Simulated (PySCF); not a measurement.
**C$_{2}$H$_{6}$Zn (charge +1): single-point calculation**

System: C$_{2}$H$_{6}$Zn, charge +1, multiplicity 2.
Method: wB97X/cc-pVDZ, UKS (PySCF 2.14.0).

The geometry is that of the parent species in another charge or spin state. The geometry comes from this level: PBE0-D4/def2-TZVP.

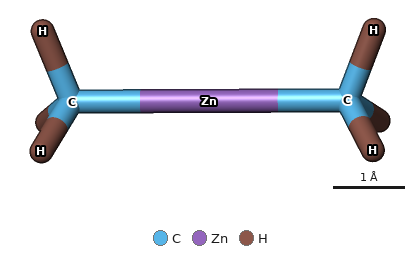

*The structure (stick view, seen on its broad side). Sticks mark near contacts.*

## Input (run.py)
```python
from pyscf import gto, dft

molecule = gto.M(
    atom='''
C       -0.934300       1.300600      -1.087000
Zn       0.010100      -0.005000      -0.002000
C        0.954000      -1.310800       1.083200
H       -1.806900       0.853700      -1.571000
H       -0.287700       1.703200      -1.871400
H       -1.283400       2.139700      -0.479300
H        0.467300      -2.288700       1.035600
H        1.985500      -1.434900       0.742600
H        0.983900      -1.004000       2.132200
''',
    charge=1,
    verbose=3,
    max_memory=1860,
    basis='cc-pvdz',
    spin=1,
)

mf = dft.UKS(molecule, xc='wb97x')
mf.grids.level = 5
mf.conv_tol = 1e-10
mf.kernel()
if not mf.converged:
    mf = mf.newton().run(mf.mo_coeff, mf.mo_occ)

e_final = mf.e_tot
print('E(%s) = %.9f' % ('WB97X', e_final))
```

Hardware: 1 thread of Arm Neoverse V2, 112 GiB of memory available, shared host.

Command:
```bash
OMP_NUM_THREADS=1 python run.py
```

## The program's output
```
WARN: HOMO -0.282977444155014 >= LUMO -0.282977444155015

converged SCF energy = -1858.92405248489  <S^2> = 0.77795414  2S+1 = 2.0277615
E(WB97X) = -1858.924052485
```

## Results in brief

| quantity | value |
| --- | --- |
| outcome | converged |
| total energy | −1858.924052 hartree |
| basis functions | 101 |
| ⟨S²⟩ | 0.778 |
| wall time | 73 s |
| peak memory | 0.55 GiB |

Further notes kept with the run: dipole of an ion depends on the origin.
